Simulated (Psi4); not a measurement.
Frequency calculation of SiCl2

The run: frequency calculation of SiCl2. Method and program: TPSS/6-31G**, RKS, dispersion D4 (Psi4 1.11).

The geometry was optimised with TPSS/6-31G**.

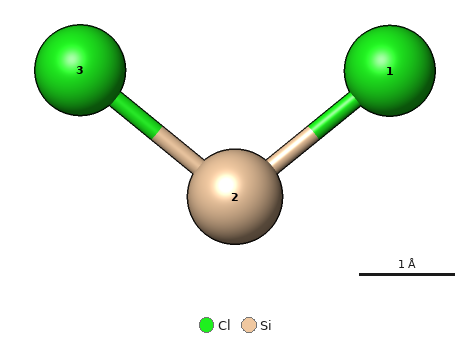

Fig. 1: The input geometry (ball-and-stick view, seen on its broad side; atoms are numbered from 1 in the order of the input).

### Input file (run_ase.py)
```python
import numpy as np
from ase.calculators.psi4 import Psi4
from ase import Atoms
from ase.vibrations import Vibrations

atoms = Atoms(['Cl', 'Si', 'Cl'], positions=[
    [0.294314, 1.614251, 0.398276],
    [-0.813182, -0.024376, -0.330524],
    [0.434199, -1.647862, 0.170326],
])
calc = Psi4(atoms=atoms, method='tpss-d4', basis='6-31G**', memory='1600MB', num_threads=1, charge=0, multiplicity=1, label='calc')
atoms.calc = calc

vib = Vibrations(atoms, delta=0.02)
vib.run()
vib.summary()
```

Launch command:
```bash
python run_ase.py
```

### The program's output
```
gradient() will perform analytic gradient computation.

   => Loading Basis Set <=

    Name: 6-31G**
    Role: ORBITAL
    Keyword: BASIS

   => TPSS-D4(BJ,EEQ)ATM: Empirical Dispersion <=

        a1 =       0.428223
        a2 =       4.542571
       alp =      16.000000
        s6 =       1.000000
        s8 =       1.765964
        s9 =       1.000000
        ga =       3.000000
        gc =       2.000000
        wf =       6.000000

         ---------------------------------------------------------
                                   SCF
                              RKS Reference
                        1 Threads,   1525 MiB Core
         ---------------------------------------------------------

  ==> Geometry <==

    Molecular point group: c1
    Full point group: C1

    Geometry (in Angstrom), charge = 0, multiplicity = 1:

       Center              X                  Y                   Z               Mass
    ------------   -----------------  -----------------  -----------------  -----------------
         CL           0.266484342187     1.633219601859     0.282504835460    34.968852682000
         SI          -0.841011657813    -0.005407398141    -0.446295164540    27.976926534650
         CL           0.406369342187    -1.628893398141     0.074554835460    34.968852682000

  Running in c1 symmetry.

  Rotational constants: A =      0.47478  B =      0.09007  C =      0.07571 [cm^-1]
  Rotational constants: A =  14233.49705  B =   2700.29597  C =   2269.70146 [MHz]
  Nuclear repulsion =  166.111817902634186

  Charge       = 0
  Multiplicity = 1
  Electrons    = 48
  Nalpha       = 24
  Nbeta        = 24

  ==> Algorithm <==

  SCF Algorithm Type is DF.
  DIIS enabled.
  MOM disabled.
  Fractional occupation disabled.
  Guess Type is SAD.
  Energy threshold   = 1.00e-08
  Density threshold  = 1.00e-08
  Integral threshold = 1.00e-12

  ==> Primary Basis <==

  Basis Set: 6-31G**
    Blend: 6-31G**
    Number of shells: 24
    Number of basis functions: 57
    Number of Cartesian functions: 57
    Spherical Harmonics?: false
    Max angular momentum: 2

  ==> DFT Potential <==

   => LibXC <=

    Version 7.1.2

   => Composite Functional: TPSS-D4BJEEQATM <=

    TPSS Meta-GGA XC Functional

    Deriv               =              1
    GGA                 =           TRUE
    Meta                =           TRUE

    Exchange Hybrid     =          FALSE
    MP2 Hybrid          =          FALSE

   => Exchange Functionals <=

    1.0000   XC_MGGA_X_TPSS

   => Correlation Functionals <=

    1.0000   XC_MGGA_C_TPSS

   => LibXC Density Thresholds  <==

    XC_MGGA_C_TPSS:  1.00E-15
    XC_MGGA_X_TPSS:  1.00E-15

   => Molecular Quadrature <=

    Radial Scheme          =       TREUTLER
    Pruning Scheme         =           NONE
    Nuclear Scheme         =       TREUTLER

    Blocking Scheme        =         OCTREE
    BS radius alpha        =              1
    Pruning alpha          =              1
    Radial Points          =             75
    Spherical Points       =            302
    Total Points           =          63369
    Total Blocks           =            561
    Max Points             =            254
    Max Functions          =             55
    Weights Tolerance      =       1.00E-15

   => Loading Basis Set <=

    Name: (6-31G** AUX)
    Role: JKFIT
    Keyword: DF_BASIS_SCF

  ==> Integral Setup <==

  DFHelper Memory: AOs need 0.011 GiB; user supplied 0.911 GiB.
  SCF_SUBTYPE=INCORE selected. In-core MEM_DF algorithm will be used.
  Using in-core AOs.

  ==> MemDFJK: Density-Fitted J/K Matrices <==

    J tasked:                   Yes
    K tasked:                    No
    wK tasked:                   No
    Memory [MiB]:               932
    Algorithm:                 Core
    Schwarz Cutoff:           1E-12
    Mask sparsity (%):       2.5239
    Fitting Condition:        1E-10

   => Auxiliary Basis Set <=

  Basis Set: (6-31G** AUX)
    Blend: CC-PVDZ-JKFIT
    Number of shells: 108
    Number of basis functions: 390
    Number of Cartesian functions: 390
    Spherical Harmonics?: false
    Max angular momentum: 3

  Cached 100.0% of DFT collocation blocks in 0.207 [GiB].

  Minimum eigenvalue in the overlap matrix is 9.4610777856E-03.
  Reciprocal condition number of the overlap matrix is 1.9323983565E-03.
    Using symmetric orthogonalization.

  ==> Pre-Iterations <==

  SCF Guess: Superposition of Atomic Densities via on-the-fly atomic UHF (no occupation information).

   -------------------------
    Irrep   Nso     Nmo
   -------------------------
     A         57      57
   -------------------------
    Total      57      57
   -------------------------

  ==> Iterations <==

                           Total Energy        Delta E     RMS |[F,P]|

   @DF-RKS iter SAD: -1209.76568273303042   -1.20977e+03   0.00000e+00
   @DF-RKS iter   1: -1209.91931282343558   -1.53630e-01   5.07354e-03 ADIIS/DIIS
   @DF-RKS iter   2: -1209.88588267105206    3.34302e-02   6.35585e-03 ADIIS/DIIS
   @DF-RKS iter   3: -1209.96032163944733   -7.44390e-02   1.62040e-03 ADIIS/DIIS
   @DF-RKS iter   4: -1209.96692246905150   -6.60083e-03   2.29852e-04 ADIIS/DIIS
   @DF-RKS iter   5: -1209.96701703863982   -9.45696e-05   3.85446e-05 DIIS
   @DF-RKS iter   6: -1209.96702062056920   -3.58193e-06   8.62156e-06 DIIS
   @DF-RKS iter   7: -1209.96702074208747   -1.21518e-07   3.59564e-06 DIIS
   @DF-RKS iter   8: -1209.96702077255145   -3.04640e-08   6.67169e-07 DIIS
   @DF-RKS iter   9: -1209.96702077357781   -1.02636e-09   4.23547e-08 DIIS
   @DF-RKS iter  10: -1209.96702077358304   -5.22959e-12   7.27883e-09 DIIS
  Energy and wave function converged.

  ==> Post-Iterations <==

   Electrons on quadrature grid:
      Ntotal   =   47.9999985210 ; deviation = -1.479e-06

    Orbital Energies [Eh]
    ---------------------

    Doubly Occupied:

       1A   -101.017249     2A   -101.016567     3A    -65.779584
       4A     -9.257538     5A     -9.256780     6A     -7.034778
       7A     -7.034036     8A     -7.030833     9A     -7.030077
      10A     -7.028503    11A     -7.027750    12A     -5.196627
      13A     -3.574456    14A     -3.571961    15A     -3.568457
      16A     -0.793368    17A     -0.769841    18A     -0.476092
      19A     -0.378917    20A     -0.337372    21A     -0.336669
      22A     -0.309052    23A     -0.292836    24A     -0.255564

    Virtual:

      25A     -0.141266    26A     -0.033162    27A     -0.025322
      28A      0.133773    29A      0.190783    30A      0.206773
      31A      0.212562    32A      0.354917    33A      0.366407
      34A      0.378341    35A      0.404349    36A      0.412555
      37A      0.501832    38A      0.503471    39A      0.503482
      40A      0.512511    41A      0.520907    42A      0.528312
      43A      0.625315    44A      0.650287    45A      0.806006
      46A      0.807212    47A      0.811427    48A      0.813654
      49A      0.827623    50A      0.869288    51A      0.875260
      52A      0.924445    53A      1.110220    54A      1.219638
      55A      2.835155    56A      4.204536    57A      4.217286

    Final Occupation by Irrep:
              A
    DOCC [    24 ]
    NA   [    24 ]
    NB   [    24 ]

  @DF-RKS Final Energy: -1209.96702077358304

   => Energetics <=

    Nuclear Repulsion Energy =            166.1118179026341863
    One-Electron Energy =               -2002.7078767492102997
    Two-Electron Energy =                 704.0640579164855808
    DFT Exchange-Correlation Energy =     -77.4302441446562852
    Empirical Dispersion Energy =          -0.0047756988360135
    VV10 Nonlocal Energy =                  0.0000000000000000
    Total Energy =                      -1209.9670207735830445

Computation Completed

Properties will be evaluated at   0.000000,   0.000000,   0.000000 [a0]

Properties computed using the SCF density matrix

 Multipole Moments:

 ------------------------------------------------------------------------------------
     Multipole            Electronic (a.u.)      Nuclear  (a.u.)        Total (a.u.)
 ------------------------------------------------------------------------------------

 L = 1.  Multiply by 2.5417464519 to convert [e a0] to [Debye]
 Dipole X            :          0.2198552           -0.6342877           -0.4144325
 Dipole Y            :          0.0111067           -0.0040782            0.0070284
 Dipole Z            :          0.1175076           -0.3365940           -0.2190864
 Magnitude           :                                                    0.4688310

 ------------------------------------------------------------------------------------

	total time  =          2 seconds =       0.03 minutes

         ------------------------------------------------------------
                                   SCF GRAD
         ------------------------------------------------------------

  ==> Geometry <==

    Molecular point group: c1
    Full point group: C1

    Geometry (in Angstrom), charge = 0, multiplicity = 1:

       Center              X                  Y                   Z               Mass
    ------------   -----------------  -----------------  -----------------  -----------------
         CL           0.266484342187     1.633219601859     0.282504835460    34.968852682000
         SI          -0.841011657813    -0.005407398141    -0.446295164540    27.976926534650
         CL           0.406369342187    -1.628893398141     0.074554835460    34.968852682000

  Nuclear repulsion =  166.111817902634186

  ==> Basis Set <==

  Basis Set: 6-31G**
    Blend: 6-31G**
    Number of shells: 24
    Number of basis functions: 57
    Number of Cartesian functions: 57
    Spherical Harmonics?: false
    Max angular momentum: 2

  ==> DFJKGrad: Density-Fitted SCF Gradients <==

    Gradient:                    1
    J tasked:                  Yes
    K tasked:                   No
    wK tasked:                  No
    Integrals threads:           1
    Memory [MiB]:             1144
    Schwarz Cutoff:          1E-12
    Fitting Condition:       1E-10

   => Auxiliary Basis Set <=

  Basis Set: (6-31G** AUX)
    Blend: CC-PVDZ-JKFIT
    Number of shells: 108
    Number of basis functions: 390
    Number of Cartesian functions: 390
    Spherical Harmonics?: false
    Max angular momentum: 3

  ==> DFT Potential <==

   => LibXC <=

    Version 7.1.2

   => Composite Functional: TPSS-D4BJEEQATM <=

    TPSS Meta-GGA XC Functional

    Deriv               =              1
    GGA                 =           TRUE
    Meta                =           TRUE

    Exchange Hybrid     =          FALSE
    MP2 Hybrid          =          FALSE

   => Exchange Functionals <=

    1.0000   XC_MGGA_X_TPSS

   => Correlation Functionals <=

    1.0000   XC_MGGA_C_TPSS

   => LibXC Density Thresholds  <==

    XC_MGGA_C_TPSS:  1.00E-15
    XC_MGGA_X_TPSS:  1.00E-15

   => Molecular Quadrature <=

    Radial Scheme          =       TREUTLER
    Pruning Scheme         =           NONE
    Nuclear Scheme         =       TREUTLER

    Blocking Scheme        =         OCTREE
    BS radius alpha        =              1
    Pruning alpha          =              1
    Radial Points          =             75
    Spherical Points       =            302
    Total Points           =          63369
    Total Blocks           =            561
    Max Points             =            254
    Max Functions          =             55
    Weights Tolerance      =       1.00E-15

  -Total Gradient:
     Atom            X                  Y                   Z
    ------   -----------------  -----------------  -----------------
       1        0.000333144357    -0.000100898570     0.000167877218
       2       -0.001074979557     0.000889636663    -0.000492920485
       3        0.001022487394    -0.000799347451     0.000472901927

	total time  =          1 seconds =       0.02 minutes
```

### Standard output
```
---------------------
  #    meV     cm^-1
---------------------
  0    0.8i      6.6i
  1    0.6i      4.9i
  2    0.5i      3.8i
  3    0.3       2.4
  4    0.3       2.8
  5    1.0       7.8
  6   23.6     190.7
  7   61.6     496.5
  8   61.6     497.0
---------------------
Zero-point energy: 0.074 eV
```

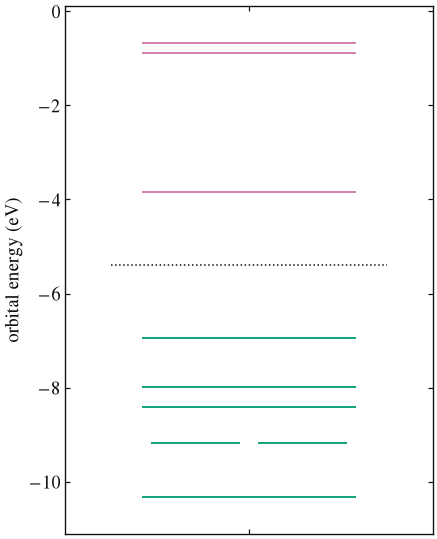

Fig. 2: Orbital energies near the frontier; the dotted line parts filled from empty levels, and levels within 0.02 eV of each other stand side by side. Highest filled −6.94 eV, lowest empty −3.83 eV, 3.11 eV apart.

### Results in brief

| quantity | value |
| --- | --- |
| outcome | converged |
| total energy | −1209.967028 hartree |
| dispersion energy | −0.004775 hartree |
| basis functions | 57 |
| HOMO | −6.94 eV |
| LUMO | −3.83 eV |
| dipole moment | 1.17 D |
| hardware | 1 thread of Intel Xeon (Granite Rapids), 12 GiB of memory available, shared host |
| wall time | 56 s |
| peak memory | 0.66 GiB |
